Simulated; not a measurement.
# C3H4BFO: single point in a Gaussian basis from a Python script

Aim: a single point in a Gaussian basis, for C3H4BFO, run from a script.

All numbers are computed with an electronic-structure code, driven from Python. Level of theory: CAM-B3LYP/def2-SVP.

## 1. Starting point

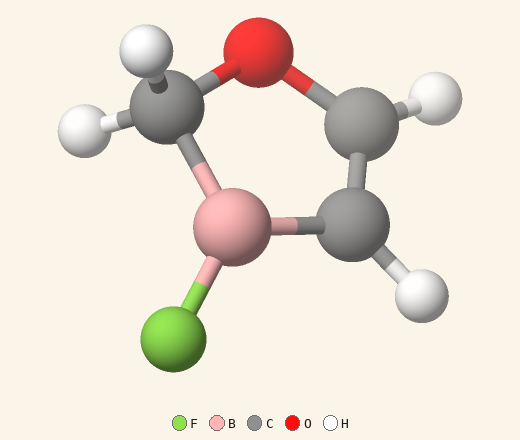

The structure that the script starts from, seen from a chosen angle (fluorine green, boron pink, carbon grey, oxygen red, hydrogen white).

No structure file is read: the coordinates are typed or built in the script.

## 2. Script

Contents of c3h4bfo.py:

```python
"""Single point of C3H4BFO in a Gaussian basis."""

import argparse
import json

import dft as az

parser = argparse.ArgumentParser(description="Single point of C3H4BFO in a Gaussian basis.")
parser.add_argument("--basis-set", required=True, help="basis")
parser.add_argument("--functional", required=True, help="exchange-correlation functional")
args = parser.parse_args()

GEOMETRY = """
F     0.57980    0.58930    2.26840
B     0.50750    0.34680    0.83980
C     0.44140   -1.08980    0.26650
C    -0.09900   -1.04040   -0.87390
O    -0.62850    0.21430   -1.21760
C    -0.32860    1.20860   -0.20760
H     0.89330   -1.98490    0.74660
H    -0.30760   -1.90280   -1.49790
H    -1.25920    1.59420    0.29450
H     0.28400    2.01360   -0.61580
"""

system = az.Crystal.molecule()
for line in GEOMETRY.strip().splitlines():
    symbol, *xyz = line.split()
    system = system.atom(symbol, [float(v) for v in xyz])

job = (
    system.calculation()
    .basis(gaussian=args.basis_set)
    .functional(args.functional)
)
done = job.run()
summary = done.report

for key in ("converged", "free_energy_ev", "reference_energy_ev", "n_frozen", "n_occupied", "n_virtual"):
    print(f"{key:22s} {summary[key]}")
with open("c3h4bfo.json", "w") as handle:
    json.dump({k: summary[k] for k in ("free_energy_ev", "reference_energy_ev", "n_occupied", "n_virtual")}, handle, indent=1)
```

## 3. Running it

Run with:

```
python c3h4bfo.py --basis-set def2-SVP --functional cam_b3lyp
```

The program printed:

```text
converged              True
free_energy_ev         -8606.355851584603
reference_energy_ev    -8606.355851584603
n_frozen               0
n_occupied             [22, 22]
n_virtual              [82, 82]
```

Wall time 4.2 s (1 thread of Arm Neoverse V1, shared host); peak memory 0.26 GiB.

c3h4bfo.json, as written:

```json
{
 "free_energy_ev": -8606.355851584603,
 "reference_energy_ev": -8606.355851584603,
 "n_occupied": [
  22,
  22
 ],
 "n_virtual": [
  82,
  82
 ]
}
```

Lines on the test bed's own set-up are left out of the output.

A comment line of the script is reworded here; the code is as run.

## 4. What the engine kept of the run

The report of the run holds:

```csv
item,value
SCF cycles in all,18
orbitals,104
total energy (eV),-8606.35585
```

## 5. The command-line twin

Run from a file, the same calculation prints its log.

Contents of input.yaml:

```yaml
crystal:
  periodic: [false, false, false]
  atoms:
    - { symbol: F, position_ang: [0.5798, 0.5893, 2.2684] }
    - { symbol: B, position_ang: [0.5075, 0.3468, 0.8398] }
    - { symbol: C, position_ang: [0.4414, -1.0898, 0.2665] }
    - { symbol: C, position_ang: [-0.099, -1.0404, -0.8739] }
    - { symbol: O, position_ang: [-0.6285, 0.2143, -1.2176] }
    - { symbol: C, position_ang: [-0.3286, 1.2086, -0.2076] }
    - { symbol: H, position_ang: [0.8933, -1.9849, 0.7466] }
    - { symbol: H, position_ang: [-0.3076, -1.9028, -1.4979] }
    - { symbol: H, position_ang: [-1.2592, 1.5942, 0.2945] }
    - { symbol: H, position_ang: [0.284, 2.0136, -0.6158] }
basis:
  gaussian: { orbitals: def2-SVP }
hamiltonian:
  xc: cam_b3lyp
```

Run with:

```
dft run input.yaml --threads 1 --pin off --max-ram 4096MiB --backend cpu --events-out ev --progress --plain --runs-dir out
```

The program printed:

```text
Warning: RAYON_NUM_THREADS=1 ignored (pool sized by the plan → 1); use --threads N
Engine: dft, aarch64-unknown-linux-gnu
Functional definition: CAM-B3LYP
  parameter alpha = 0.19
  parameter beta = 0.46
  parameter omega = 0.33/bohr
  parameter ac = 0.81
  exchange = (1 - alpha - beta)*b88_x + beta*b88_x_sr(omega) + alpha*exact_x + beta*exact_x_lr(omega)
  correlation = (1 - ac)*vwn5_c + ac*lyp_c
1151 factors; their error is unknown
273 factors; integrals over basis functions are off by at most 7.8e-6 eV
mean field evaluation 1: about -8601.7733 eV, gradient 4.6e1 eV
mean field evaluation 2: about -8602.8278 eV, gradient 4.4e1 eV
mean field evaluation 4: about -8606.3594 eV, gradient 2.4e0 eV
mean field evaluation 8: about -8606.3726 eV, gradient 4.8e-2 eV
mean field evaluation 16: about -8606.3557 eV, gradient 8.9e-5 eV
mean field -8606.35574413 eV, -316.2777399993 hartree, gradient 3.4e-5 eV, S^2 0.000000; 0 other end points of the search recorded, 0 dependent functions left out
reference -8606.35585158 eV, -316.2777439482 hartree; 22, 22 occupied and 82, 82 virtual orbitals, 1151 factors
Total energy: -8606.35585158 eV, -316.2777439482 hartree
```

Wall time 3.2 s (1 thread of Arm Neoverse V1, shared host); peak memory 0.2 GiB.

Script and command line differ by 0.000 meV in the energy.

## 6. Results

```
    quantity          value
total energy  -8606.3559 eV
```

**Reading.** The run converged in 18 cycles with 104 orbitals. The geometry is a force-field or estimated start, not a minimum of this method, and the basis set is short of its limit.
